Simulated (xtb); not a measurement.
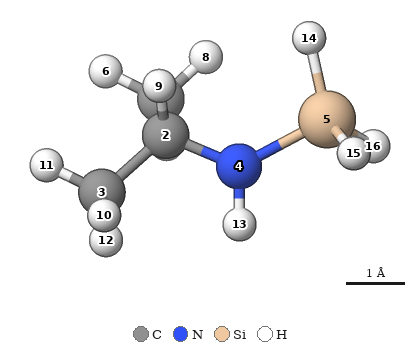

Figure 1. The input geometry (ball-and-stick view, seen at a tilt; atoms are numbered from 1 in the order of the input). Bond lengths as drawn: C–C 1.51 to 1.56 Å, C–H 1.09 to 1.10 Å, C–N 1.41 Å, H–N 1.02 Å, H–Si 1.46 to 1.47 Å and N–Si 1.76 Å.

**Run report: C$_{3}$H$_{11}$NSi (charge +1), frequency calculation (part 1 of 2)**

System: C$_{3}$H$_{11}$NSi, charge +1, multiplicity 2.
Method: GFN2-xTB (xtb 6.7.1).

The geometry was optimised with GFN2-xTB.

## What the program printed
```
* xtb version 6.7.1
   ID    Z sym.   atoms
    1    6 C      1-3
    2    7 N      4
    3   14 Si     5
    4    1 H      6-16

           -------------------------------------------------
          |                Calculation Setup                |
           -------------------------------------------------

          program call               : xtb start.xyz --input xcontrol --hess --gfn 2 --chrg 1 --uhf 1
          coordinate file            : start.xyz
          omp threads                :                     1

           -------------------------------------------------
          |                 G F N 2 - x T B                 |
           -------------------------------------------------

      * Hamiltonian:
        H0-scaling (s, p, d)           1.850000    2.230000    2.230000
        zeta-weighting                 0.500000
      * Dispersion:
        s8                             2.700000
        a1                             0.520000
        a2                             5.000000
        s9                             5.000000
      * Repulsion:
        kExp                           1.500000    1.000000
        rExp                           1.000000
      * Coulomb:
        alpha                          2.000000
        third order                    shell-resolved
        anisotropic                    true
        a3                             3.000000
        a5                             4.000000
        cn-shift                       1.200000
        cn-exp                         4.000000
        max-rad                        5.000000

          ...................................................
          :                      SETUP                      :
          :.................................................:
          :  # basis functions                  37          :
          :  # atomic orbitals                  36          :
          :  # shells                           22          :
          :  # electrons                        31          :
          :  max. iterations                   250          :
          :  Hamiltonian                  GFN2-xTB          :
          :  restarted?                      false          :
          :  GBSA solvation                  false          :
          :  PC potential                    false          :
          :  electronic temp.          300.0000000     K    :
          :  accuracy                    1.0000000          :
          :  -> integral cutoff          0.2500000E+02      :
          :  -> integral neglect         0.1000000E-07      :
          :  -> SCF convergence          0.1000000E-05 Eh   :
          :  -> wf. convergence          0.1000000E-03 e    :
          :  Broyden damping             0.4000000          :
          :  net charge                          1          :
          :  unpaired electrons                  1          :
          ...................................................

 iter      E             dE          RMSdq      gap      omega  full diag
   1    -16.3279870 -0.163280E+02  0.469E+00    5.16       0.0  T
   2    -16.4334404 -0.105453E+00  0.334E+00    5.48       1.0  T
   3    -16.4482947 -0.148543E-01  0.185E+00    4.94       1.0  T
   4    -16.4408819  0.741280E-02  0.121E+00    5.60       1.0  T
   5    -16.4512769 -0.103950E-01  0.594E-01    5.11       1.0  T
   6    -16.4540905 -0.281359E-02  0.296E-01    5.28       1.0  T
   7    -16.4542814 -0.190828E-03  0.874E-02    5.32       1.0  T
   8    -16.4543459 -0.645059E-04  0.406E-02    5.32       1.0  T
   9    -16.4543472 -0.129606E-05  0.185E-02    5.32       1.3  T
  10    -16.4543497 -0.257114E-05  0.479E-03    5.33       5.2  T
  11    -16.4543499 -0.114293E-06  0.117E-03    5.33      21.3  T
  12    -16.4543499 -0.254461E-08  0.714E-04    5.33      35.0  T
  13    -16.4543499 -0.196851E-08  0.238E-04    5.33     104.9  T

   *** convergence criteria satisfied after 13 iterations ***

         #    Occupation            Energy/Eh            Energy/eV
      -------------------------------------------------------------
         1        2.0000           -0.9286114             -25.2688
       ...           ...                  ...                  ...
        10        2.0000           -0.6353081             -17.2876
        11        2.0000           -0.6266250             -17.0513
        12        2.0000           -0.6218507             -16.9214
        13        2.0000           -0.6163328             -16.7713
        14        2.0000           -0.6089506             -16.5704
        15        2.0000           -0.6080743             -16.5465
        16        1.0000           -0.5754927             -15.6600 (HOMO)
        17                         -0.3797367             -10.3332 (LUMO)
        18                         -0.3668571              -9.9827
        19                         -0.3598780              -9.7928
        20                         -0.2623277              -7.1383
        21                         -0.2376672              -6.4673
       ...                                ...                  ...
        36                          0.4998261              13.6010
      -------------------------------------------------------------
                  HL-Gap            0.1957561 Eh            5.3268 eV
             Fermi-level           -0.5346196 Eh          -14.5477 eV

 SCC (total)                   0 d,  0 h,  0 min,  0.010 sec
 SCC setup                      ...        0 min,  0.000 sec (  1.136%)
 Dispersion                     ...        0 min,  0.000 sec (  0.910%)
 classical contributions        ...        0 min,  0.000 sec (  0.281%)
 integral evaluation            ...        0 min,  0.001 sec ( 13.850%)
 iterations                     ...        0 min,  0.005 sec ( 52.842%)
 molecular gradient             ...        0 min,  0.003 sec ( 29.587%)
 printout                       ...        0 min,  0.000 sec (  1.278%)

         :::::::::::::::::::::::::::::::::::::::::::::::::::::
         ::                     SUMMARY                     ::
         :::::::::::::::::::::::::::::::::::::::::::::::::::::
         :: total energy             -16.236726378771 Eh    ::
         :: gradient norm              0.000046206944 Eh/a0 ::
         :: HOMO-LUMO gap              5.326794406132 eV    ::
         ::.................................................::
         :: SCC energy               -16.454327060415 Eh    ::
         :: -> isotropic ES            0.100298052152 Eh    ::
         :: -> anisotropic ES         -0.007871438361 Eh    ::
         :: -> anisotropic XC          0.010791977007 Eh    ::
         :: -> dispersion             -0.007986625198 Eh    ::
         :: repulsion energy           0.217600681644 Eh    ::
         :: add. restraining           0.000000000000 Eh    ::
         :: total charge               1.000000000131 e     ::
         :::::::::::::::::::::::::::::::::::::::::::::::::::::

           -------------------------------------------------
          |                Numerical Hessian                |
           -------------------------------------------------
step length          :   0.00500
SCC accuracy         :   0.00500
Hessian scale factor :   1.00000
frozen atoms in %    :   0.00000    0
RMS gradient         :   0.00004
estimated CPU  time      0.01 min

writing file <hessian>.

 projected vibrational frequencies (cm⁻¹)
eigval :       -0.00    -0.00    -0.00     0.00     0.00     0.00
eigval :       30.92    97.24   168.08   190.51   229.90   316.14
eigval :      326.17   391.70   474.46   532.25   569.98   663.52
eigval :      674.60   733.29   743.97   863.58   932.19   958.37
eigval :      995.17  1054.33  1088.03  1117.96  1189.39  1229.27
eigval :     1323.09  1364.14  1403.25  1433.63  1445.40  1451.16
eigval :     1458.71  2174.73  2207.28  2345.53  2822.00  3017.81
eigval :     3026.59  3047.91  3061.93  3063.04  3067.14  3357.64
           -------------------------------------------------
          |                Property Printout                |
           -------------------------------------------------

    * Orbital Energies and Occupations

         #    Occupation            Energy/Eh            Energy/eV
      -------------------------------------------------------------
         1        2.0000           -0.9286076             -25.2687
       ...           ...                  ...                  ...
         4        2.0000           -0.7693511             -20.9351
         5        2.0000           -0.7529353             -20.4884
         6        2.0000           -0.7067451             -19.2315
         7        2.0000           -0.6947145             -18.9041
         8        2.0000           -0.6798967             -18.5009
         9        2.0000           -0.6540991             -17.7989
        10        2.0000           -0.6353104             -17.2877
        11        2.0000           -0.6266261             -17.0514
        12        2.0000           -0.6218530             -16.9215
        13        2.0000           -0.6163345             -16.7713
        14        2.0000           -0.6089485             -16.5703
        15        2.0000           -0.6080736             -16.5465
        16        1.0000           -0.5754924             -15.6599 (HOMO)
        17                         -0.3797330             -10.3331 (LUMO)
        18                         -0.3668536              -9.9826
        19                         -0.3598743              -9.7927
        20                         -0.2623241              -7.1382
        21                         -0.2376636              -6.4672
        22                         -0.1215485              -3.3075
        23                         -0.1008420              -2.7441
        24                         -0.0662343              -1.8023
        25                         -0.0412811              -1.1233
        26                          0.0026161               0.0712
        27                          0.0254877               0.6936
       ...                                ...                  ...
        36                          0.4998289              13.6010
      -------------------------------------------------------------
                  HL-Gap            0.1957594 Eh            5.3269 eV
             Fermi-level           -0.5346182 Eh          -14.5477 eV

     #   Z          covCN         q      C6AA      α(0)
     1   6 C        3.752    -0.119    22.846     6.816
     2   6 C        3.793     0.061    19.561     6.298
     3   6 C        3.756    -0.137    23.199     6.868
     4   7 N        2.595    -0.226    25.952     7.566
     5  14 Si       3.586     0.503    98.219    19.047
     6   1 H        0.925     0.105     1.740     2.063
     7   1 H        0.925     0.094     1.845     2.124
     8   1 H        0.925     0.082     1.963     2.191
     9   1 H        0.923     0.121     1.608     1.983
    10   1 H        0.925     0.088     1.900     2.156
    11   1 H        0.925     0.093     1.854     2.129
    12   1 H        0.925     0.090     1.883     2.146
    13   1 H        0.860     0.215     1.034     1.593
    14   1 H        0.920    -0.015     3.335     2.856
    15   1 H        0.917     0.026     2.652     2.547
    16   1 H        0.917     0.022     2.706     2.573

 Mol. C6AA /au·bohr⁶  :       1961.358592
 Mol. C8AA /au·bohr⁸  :      55280.500769
 Mol. α(0) /au        :         70.955915

Wiberg/Mayer (AO) data.
largest (>0.10) Wiberg bond orders for each atom
```

The xtb run behind this (16 atoms in its input) needed 0.81 s of wall time on one thread of Intel Xeon at 2.7 GHz. Launch command: `xtb start.xyz --input xcontrol --hess --gfn 2 --chrg 1 --uhf 1 | tee run.log`. The host was shared with other jobs, which can slow a run.
